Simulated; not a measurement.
# BiBr3 (model cell, started as ReO3 type): a soft mode frozen in, part 2 of 3

Wanted: the energy along a soft mode of BiBr3 (model cell, started as ReO3 type) and the structure at the end.

DFT PBEsol, scalar-relativistic, plane waves, PAW.

So far. Step 4 (The mode frozen in, largest atomic shift 0.14 Å): The run ends at a pressure of 0.72 GPa, with forces up to 0.14 eV/Å. Step 5 (Energy along the mode, all amplitudes (two of the runs …): The lowest of the steps tried is at 0.14 Å, 3.64 meV/atom below the parent; the bottom of the well need not coincide with a step.

The structure was built from a prototype and need not be the compound's stable phase.

### 6. Relaxation from the frozen mode

Starting from the lowest point found, all atoms and the cell are let go, so that strain and other modes of the same symmetry can join in.

input.yaml reads:

```yaml
crystal:
  lattice:
    - [5.6510425019, 0.0, 0.0]
    - [0.0, 5.6510425019, 0.0]
    - [0.0, 0.0, 5.6510425019]
  atoms:
    - { symbol: Bi, position: [0.0143033852, -0.0143033852, -0.0143033852] }
    - { symbol: Br, position: [0.4872941543, 0.0123515673, 0.0123515673] }
    - { symbol: Br, position: [-0.0123515673, 0.5127058457, 0.0123515673] }
    - { symbol: Br, position: [-0.0123515673, 0.0123515673, 0.5127058457] }
kpoints:
  mp_grid: { grid: [6, 6, 6] }
hamiltonian:
  xc: pbesol
scf:
  occupations: { method: fixed }
output:
  forces: true
  stress: true
  eigenvalues: true
relax:
  adjacent_minimum: "off"
  f_tol: 0.002
  max_steps: 120
  cell: { stress_tol: 0.03 }
```

On the command line:

```console
dft run input.yaml --threads 4 --pin off --max-ram 7168MiB --backend cpu --events-out ev --progress --plain --runs-dir out
```

Numbers of over 12 decimals in the logs are rounded to 6 here.

What it wrote:

```text
[...]
Crystal: 4 atoms, lattice volume = 180.462 Å³
Basis set: ecut = 420 eV, 3575 PW (Γ), exchange–correlation on 80×80×80 points (8 copies of the dense FFT grid, shifted against one another)
Bands: 22, of which v1, the nominal top of the filled ones, is band 18 counted from 1 (17 counted from 0)
Symmetry: 6 space group operations
[...]
k-points: 32 of 216 (time reversal used)
[...]
SCF iter   1: F=—  HF=-20453.779535 eV  |F-HF|=—  |Δ(HF+E_count)|=         —  Δρ=1.98e-3  dr2=9.52e-3  ethr=1.77e-3  ⟨swp⟩=5.2  Hψ=3132  notcnv=0  defer=54
[...]
SCF iter   6: F=-20453.782799 eV  HF=-20453.782799 eV  |F-HF|=8.61e-8  |Δ(HF+E_count)|=   8.79e-7  Δρ=4.90e-6  dr2=7.48e-8  ethr=2.78e-10  ⟨swp⟩=11.8  Hψ=4597  notcnv=0
SCF 1 converged in 6 iterations: F = -20453.782799 eV  dr2 = 7.48e-8
[...]
relax step   1: F+E_penalty+E_count = -20453.78279879 eV  Δ(F+E_penalty+E_count) = +0.000e0 eV  max|allowed force component| = 1.252e-1 eV/Å  Δτ_max = 0.0000 Å  P = +0.722 GPa  Ω = 180.462 Å³  (6 SCF iters, dr2 threshold 1.00e-7 eV, accepted)
Crystal: 4 atoms, lattice volume = 184.611 Å³
Basis set: ecut = 420 eV, 3683 PW (Γ), exchange–correlation on 80×80×80 points (8 copies of the dense FFT grid, shifted against one another)
[...]
iter 1 solved again at ethr=2.04e-5 eV; its pass at ethr=3.10e-3 eV (dr2=7.33e-3 eV) is discarded
[...]
SCF iter   5: F=-20453.801938 eV  HF=-20453.801938 eV  |F-HF|=4.40e-8  |Δ(HF+E_count)|=   1.04e-6  Δρ=8.67e-6  dr2=3.05e-7  ethr=1.11e-9  ⟨swp⟩=10.4  Hψ=4574  notcnv=0
SCF 2 converged in 5 iterations: F = -20453.801938 eV  dr2 = 3.05e-7
relax step   2: F+E_penalty+E_count = -20453.80193773 eV  Δ(F+E_penalty+E_count) = -1.914e-2 eV  max|allowed force component| = 6.703e-2 eV/Å  Δτ_max = 0.0476 Å  P = -0.145 GPa  Ω = 184.611 Å³  energy of the carried Pulay correction = -3.961e-4 eV  (5 SCF iters, dr2 threshold 4.00e-7 eV, accepted)
Crystal: 4 atoms, lattice volume = 182.577 Å³
Basis set: ecut = 420 eV, 3569 PW (Γ), exchange–correlation on 80×80×80 points (8 copies of the dense FFT grid, shifted against one another)
[...]
SCF iter   6: F=-20453.809092 eV  HF=-20453.809092 eV  |F-HF|=3.73e-8  |Δ(HF+E_count)|=   1.96e-6  Δρ=8.07e-6  dr2=2.58e-7  ethr=7.80e-10  ⟨swp⟩=10.7  Hψ=4608  notcnv=0
SCF 3 converged in 6 iterations: F = -20453.809092 eV  dr2 = 2.58e-7
relax step   3: F+E_penalty+E_count = -20453.80909192 eV  Δ(F+E_penalty+E_count) = -7.154e-3 eV  max|allowed force component| = 6.310e-2 eV/Å  Δτ_max = 0.0929 Å  P = -0.149 GPa  Ω = 182.577 Å³  energy of the carried Pulay correction = -2.030e-4 eV  (6 SCF iters, dr2 threshold 2.81e-7 eV, accepted)
[...]
relax step   4: F+E_penalty+E_count = -20453.81207279 eV  Δ(F+E_penalty+E_count) = -2.981e-3 eV  max|allowed force component| = 3.407e-2 eV/Å  Δτ_max = 0.0240 Å  P = -0.009 GPa  Ω = 182.476 Å³  energy of the carried Pulay correction = -1.934e-4 eV  (5 SCF iters, dr2 threshold 2.49e-7 eV, accepted)
[...]
relax step   5: F+E_penalty+E_count = -20453.81715833 eV  Δ(F+E_penalty+E_count) = -5.086e-3 eV  max|allowed force component| = 5.452e-3 eV/Å  Δτ_max = 0.0181 Å  P = +0.034 GPa  Ω = 183.998 Å³  energy of the carried Pulay correction = -3.381e-4 eV  (6 SCF iters, dr2 threshold 7.25e-8 eV, accepted)
[...]
relax step   6: F+E_penalty+E_count = -20453.81746172 eV  Δ(F+E_penalty+E_count) = -3.034e-4 eV  max|allowed force component| = 2.701e-3 eV/Å  Δτ_max = 0.0066 Å  P = -0.029 GPa  Ω = 185.156 Å³  energy of the carried Pulay correction = -4.474e-4 eV  (5 SCF iters, dr2 threshold 1.58e-8 eV, accepted)
[...]
relax step   7: F+E_penalty+E_count = -20453.81753414 eV  Δ(F+E_penalty+E_count) = -7.243e-5 eV  max|allowed force component| = 4.107e-3 eV/Å  Δτ_max = 0.0037 Å  P = +0.006 GPa  Ω = 184.931 Å³  energy of the carried Pulay correction = -4.262e-4 eV  (6 SCF iters, dr2 threshold 3.52e-9 eV, accepted)
[...]
relax step   8: F+E_penalty+E_count = -20453.81754758 eV  Δ(F+E_penalty+E_count) = -1.344e-5 eV  max|allowed force component| = 1.520e-3 eV/Å  Δτ_max = 0.0017 Å  P = -0.002 GPa  Ω = 184.868 Å³  energy of the carried Pulay correction = -4.202e-4 eV  (5 SCF iters, dr2 threshold 1.05e-9 eV, accepted)
[...]
SCF iter   7: F=-20453.817888 eV  HF=-20453.817888 eV  |F-HF|=2.91e-11  |Δ(HF+E_count)|=  2.91e-10  Δρ=3.14e-8  dr2=2.76e-12  ethr=1.00e-12  ⟨swp⟩=15.7  Hψ=5365  notcnv=0
SCF 9 converged in 7 iterations: F = -20453.817888 eV  dr2 = 2.76e-12
relax step   9: F+E_penalty+E_count = -20453.81788794 eV  Δ(F+E_penalty+E_count) = -3.404e-4 eV  max|allowed force component| = 1.633e-3 eV/Å  Δτ_max = 0.0000 Å  P = -0.003 GPa  Ω = 184.868 Å³  stress off target by 3.64e-3 GPa  SCF on the basis re-selected at this cell (its energy is not comparable with the rows above)  (7 SCF iters)
basis re-selected at this cell: Δ(F+E_penalty+E_count) = -3.404e-4 eV, ΔP = -0.001 GPa vs the last step (what re-selecting the basis moved, of the pressure what is left beyond the Pulay correction that the steps carried, after the strain that the cell walked since its last selection, with what the two solves' SCF thresholds leave and, on support functions, any second-order correction that the steps lacked; it is no m [...]
SCF converged after 7 iterations
Free energy (F): -20453.817888 eV
[...]
Internal energy: -20453.817888 eV  (E = F + TS)
E sigma→0 (E₀):  -20453.817888 eV
Fermi energy:    0.480098 eV
[...]
--- Forces (eV/Å), atoms counted from 1 ---
  atom   1  Bi     0.00143932    -0.00143932    -0.00143932
  atom   2  Br    -0.00163261    -0.00009692    -0.00009692
  atom   3  Br     0.00009692     0.00163261    -0.00009692
  atom   4  Br     0.00009692    -0.00009692     0.00163261
  max |Σ_I F_I| component: 5.38e-7 eV/Å
--- Stress (GPa, compression-positive) ---
       -0.002586       0.000527       0.000527
        0.000527      -0.002586      -0.000527
        0.000527      -0.000527      -0.002586
  P = ⅓ Tr σ = -0.0026 GPa (-0.026 kbar)
--- Band table (eV; the first three rows and the last of 32) ---
  k-point 0: bands = [... 14 lower, -0.5130, -0.3677, -0.3677, -0.2739, 4.9070, 5.8294, 5.8912, 5.8912]
  k-point 1: bands = [... 14 lower, -0.5230, -0.4321, -0.3948, -0.3018, 4.7545, 5.5147, 5.8797, 6.0856]
  k-point 2: bands = [... 14 lower, -0.5283, -0.4940, -0.4745, -0.3182, 3.7374, 5.2879, 5.8638, 6.6326]
  k-point 31: bands = [... 14 lower, 0.0726, 0.0726, 0.1368, 0.4801, 1.9924, 2.1185, 2.1185, 7.0243]
--- Relaxed structure (8 steps of the walk, 8 accepted, 1 SCFs on fresh bases) ---
  F+E_penalty+E_count = -20453.81788794 eV   max|allowed force component| = 1.633e-3 eV/Å   (the final SCF, on the basis selected at the relaxed cell)
  cell:  # Å, volume = 184.8677 Å³
    - [5.699872, -0.136361, -0.136361]
    - [-0.136361, 5.699872, 0.136361]
    - [-0.136361, 0.136361, 5.699872]
  atoms:
    - { symbol: Bi, position: [0.027975, -0.027975, -0.027975] }
    - { symbol: Br, position: [0.497859, 0.024470, 0.024470] }
    - { symbol: Br, position: [-0.024470, 0.502141, 0.024470] }
    - { symbol: Br, position: [-0.024470, 0.024470, 0.502141] }
```

Elapsed: 83 s, on 4 threads of Arm Neoverse N1, shared host; peak memory 0.49 GiB.

The steps of the relaxation:

| step | energy less that of the first step (eV) | largest force component (eV/Å) | pressure (GPa) | volume (Å³) |
| --- | --- | --- | --- | --- |
| 1 | 0.0000 | 0.1252 | 0.72 | 180.46 |
| 2 | -0.0191 | 0.0670 | -0.15 | 184.61 |
| 3 | -0.0263 | 0.0631 | -0.15 | 182.58 |
| 4 | -0.0293 | 0.0341 | -0.01 | 182.48 |
| 5 | -0.0344 | 0.0055 | 0.03 | 184.00 |
| 6 | -0.0347 | 0.0027 | -0.03 | 185.16 |
| 7 | -0.0347 | 0.0041 | 0.01 | 184.93 |
| 8 | -0.0347 | 0.0015 | 0.00 | 184.87 |
| 9* | -0.0351 | 0.0016 | 0.00 | 184.87 |

Relaxation steps marked * repeat the geometry before them on a plane-wave basis chosen anew for their cell, so energy and pressure can jump there.

Forces are held to the 6 operations that the run works with; a distortion that breaks them can't arise in this run.

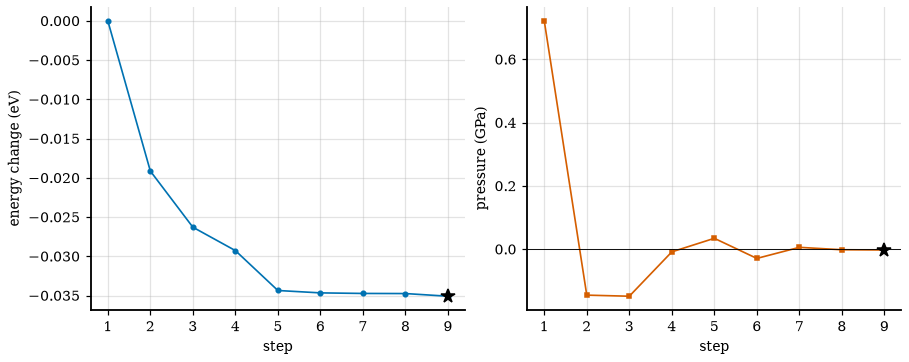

Energy and pressure along the relaxation. Stars mark steps on a basis chosen anew.

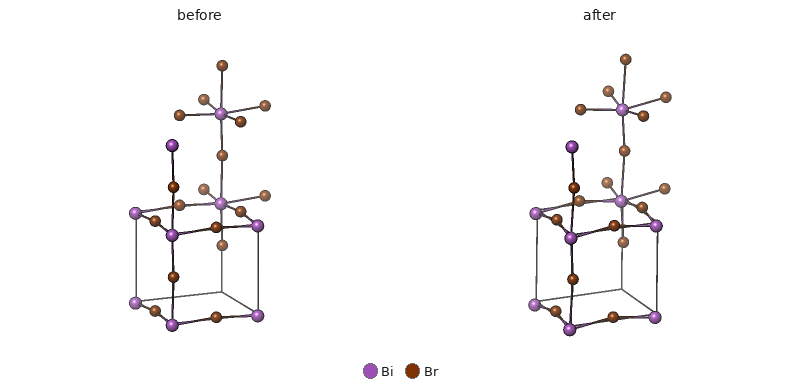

The structure before and after the relaxation, drawn at the same scale.

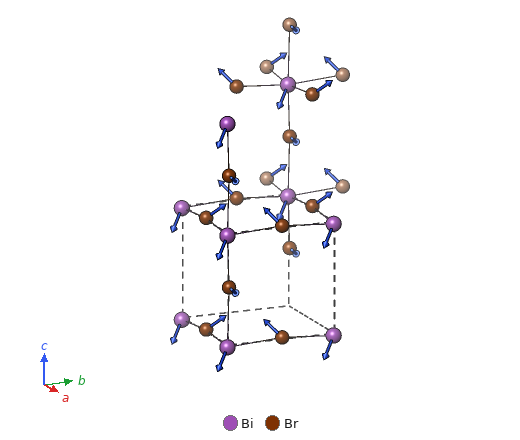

Displacements in the relaxation, exaggerated, measured against the changing cell; the longest in the cell stands for 0.14 Å. 1×1×2 cells are drawn. Some periodic images of atoms are drawn too.

| conventional cell, symmetrised | before | after | change |
| --- | --- | --- | --- |
| a (Å) | 7.992 | 7.868 | -1.5 % |
| b (Å) | 7.992 | 7.868 | -1.5 % |
| c (Å) | 9.788 | 10.345 | +5.7 % |
| volume (Å³/atom) | 45.12 | 46.22 | +2.4 % |

The atoms that moved most (Å, as changes of fractional coordinates times the final cell):

| atom | dx | dy | dz | length |
| --- | --- | --- | --- | --- |
| Bi1 | 0.082 | -0.082 | -0.082 | 0.141 |
| Br4 | -0.069 | 0.069 | -0.057 | 0.113 |
| Br3 | -0.069 | -0.057 | 0.069 | 0.113 |
| Br2 | 0.057 | 0.069 | 0.069 | 0.113 |

Final coordinates:

```xyz
4
Lattice="5.6999 -0.1364 -0.1364 -0.1364 5.6999 0.1364 -0.1364 0.1364 5.6999" Properties=species:S:1:pos:R:3 pbc="T T T"
Bi    0.1671   -0.1671   -0.1671
Br    2.8311    0.0749    0.0749
Br   -0.2113    2.8688    0.2113
Br   -0.2113    0.2113    2.8688
```

This step gave:

| Property | Result |
| --- | --- |
| pressure | -0.002586 GPa |
| gap on the k-mesh | 1.443 eV |
| volume per atom | 46.22 Å³ |

The distorted start has space group R3m; the relaxation ends in R3m.

(Part 2 of 3 ends here.)

[Logs are printed without paths, hosts, clocks, repeated set-up lines and the standing remarks that a program may print on its own settings, such as how far it seeks lower states.]

[Hosts, paths, dates, database ids (printed as entryN), source tags and the programs' standing remarks are cut or masked in the printed files.]
